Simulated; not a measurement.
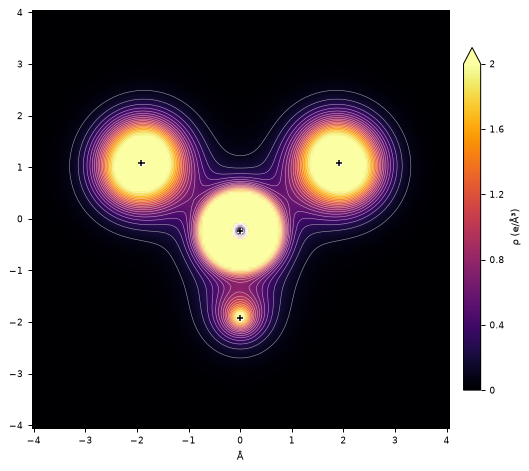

The electron density on a plane through atoms (crosses mark nuclei in the plane).

The calculation used an electronic-structure code, RKS PBE0-D4/def2-TZVP.

Candidates:
A. Cl2HIn
B. CH4MoO3
C. CH5GaS

Question: Which system is this?

Answer: Candidate A: Cl2HIn on the molecular plane, which holds In, Cl and H. In–Cl (2.32 Å): ρ at the midpoint is about 0.6 e/Å³. In–H (1.69 Å): the density is about 1.3 e/Å³ at the midpoint.

Timing: 3 timed runs behind this (PBE0-D4/def2-TZVP single point; inputs of 4 to 9 atoms) took 0.95 to 2.2 s of wall time each, on 4 threads of Arm Neoverse V2. The hosts were shared with other jobs. The program was a development build.
